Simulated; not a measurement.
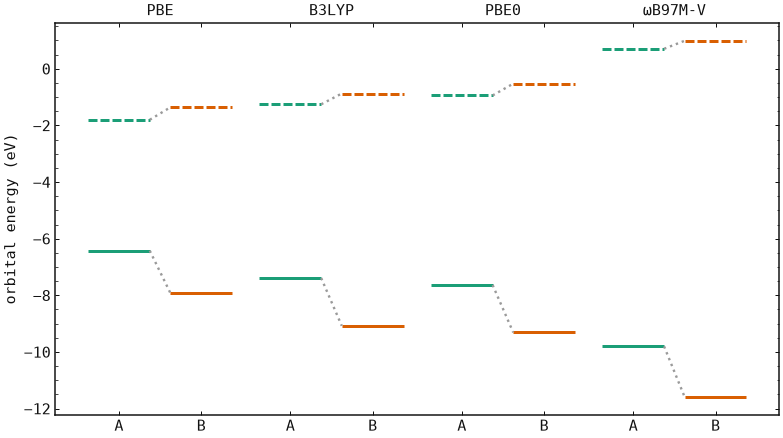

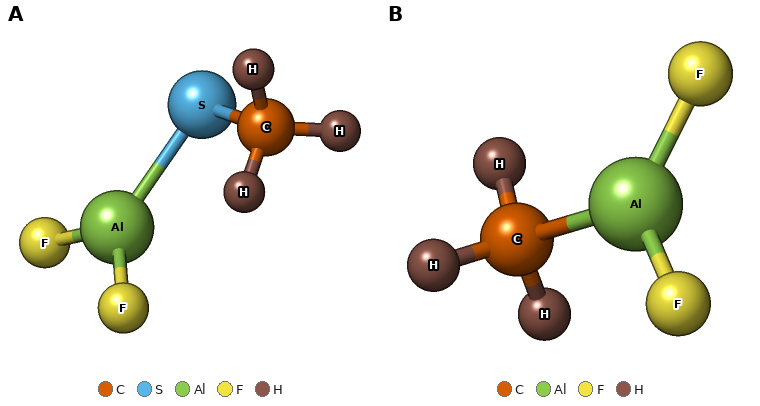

One change: A, CH₃AlF₂S (SMILES C[S][Al]([F])[F]), becomes B, CH₃AlF₂ (SMILES [CH3][Al]([F])[F]). CH₃S (bound through S) on Al is replaced by CH₃. HOMO (solid) and LUMO (dashed) computed in def2-TZVPP at PBE0-D4/def2-TZVP geometries, both minima by their frequencies, gas phase. Empty levels above zero depend strongly on the basis.

What does the change do to HOMO and LUMO?

Answer. PBE: the HOMO falls by 1.49 eV, the LUMO rises by 0.44 eV, and the separation goes from 4.62 to 6.56 eV. B3LYP: the HOMO falls by 1.69 eV, the LUMO rises by 0.38 eV, and the separation goes from 6.14 to 8.21 eV. PBE0: the HOMO falls by 1.67 eV, the LUMO rises by 0.42 eV, and the separation goes from 6.70 to 8.79 eV. ωB97M-V: the HOMO falls by 1.79 eV, the LUMO rises by 0.28 eV, and the separation goes from 10.51 to 12.58 eV.

Do the functionals agree on the effect?

Answer. They agree on the direction for both levels; the HOMO shift lies between −1.79 and −1.49 eV and the LUMO shift between 0.28 and 0.44 eV, while the separations themselves differ by up to 6.0 eV between functionals.

Note: one conformer of each flexible molecule.
